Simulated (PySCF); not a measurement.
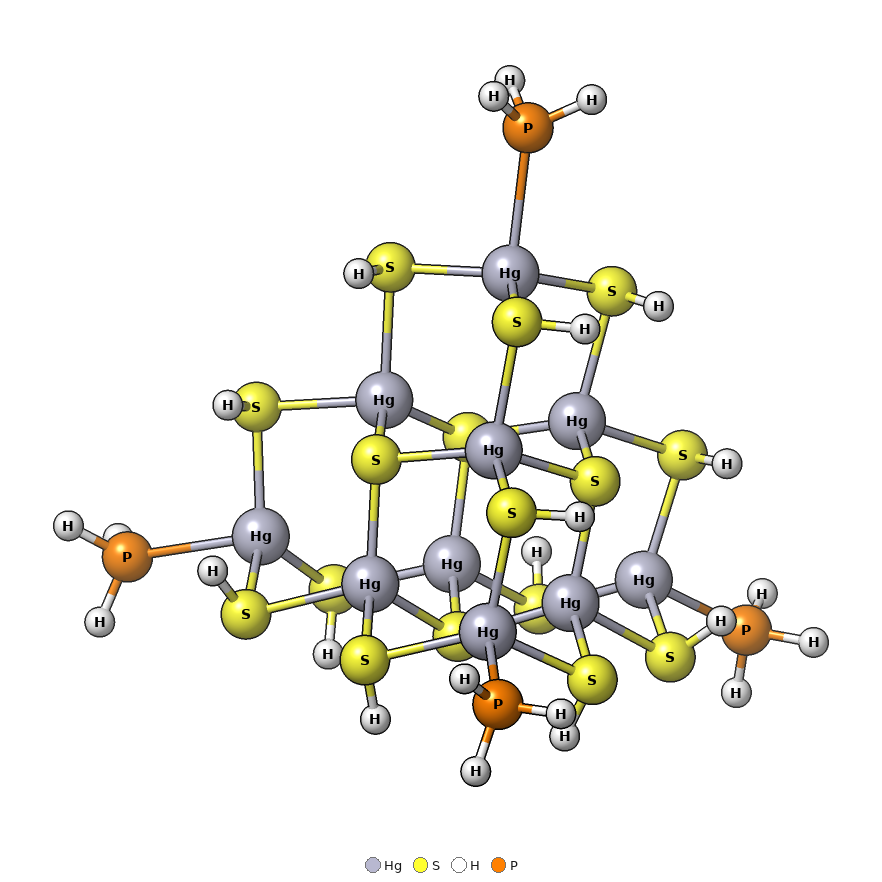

Computed geometry: GFN2-xTB optimisation. No frequency run is at hand to confirm it as a minimum. Level of theory: PBE/def2-SVP, gas phase, core potentials on Hg (PySCF 2.14.0). Excitations: vertical, linear response.

### Estimate the HOMO energy (Kohn–Sham orbital).

−4.60 eV.

### Give the LUMO energy (Kohn–Sham orbital) at this level.

−2.52 eV.

### Estimate the brightest of the 6 lowest singlets.

2.18 eV.

### Give the lowest vertical singlet excitation at this level.

2.15 eV.

The geometry is semi-empirical. Around Hg, P such bond lengths and angles can be off by a tenth of an ångström or more and by several degrees, and values that hang on the shape move with them.

The TDDFT PBE/def2-SVP run behind this (54 atoms in its input) took 2.2 min on 4 threads of Arm Neoverse V2, with a peak memory of 3.2 GiB. The host was shared with other jobs, which can slow a run.
